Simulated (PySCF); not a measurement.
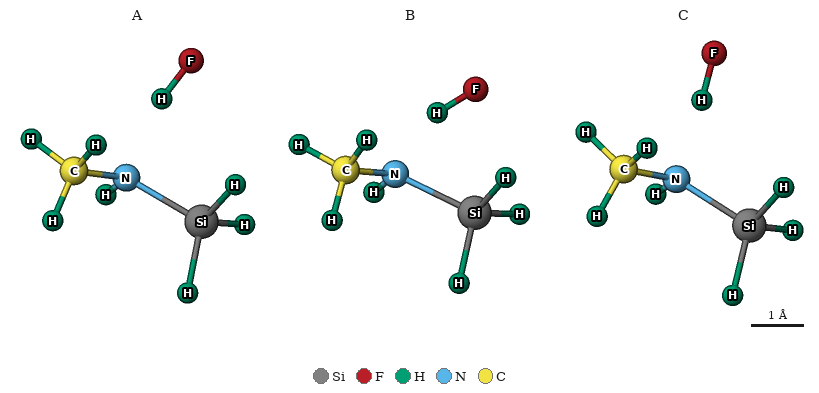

3 geometries from one relaxation of CH8FNSi (started from a transition state, displaced along its imaginary mode), in shuffled order. Style: ball-and-stick. Shown at a tilt.

The calculation used PySCF, RKS PBE0-D4/def2-TZVP, density fitting. 

Q: Order the frames from highest to lowest energy.

A: B, A, C. They are steps 0, 6, 24, at +58.6 kJ/mol, +3.99 kJ/mol relative to the last. The energy falls by 58.6 kJ/mol in 24 geometry steps. The largest move after the best rigid fit is that of the F atom, 0.98 Å. Largest moves by element: F 0.98 Å, H 0.37 Å, Si 0.26 Å, N 0.19 Å, C 0.11 Å. Among the contacts that change: F–Si 2.526 → 3.565 Å, H–Si 2.197 → 2.739 Å, H–N 1.484 → 1.659 Å, F–H 0.880 → 0.961 Å. Bond angles that change, for instance: H–Si–N 106.4° → 112.4°, H–Si–N 109.6° → 107.3°. Cost: 5.5 min on 4 threads of Arm Neoverse V2, with other jobs on the host.
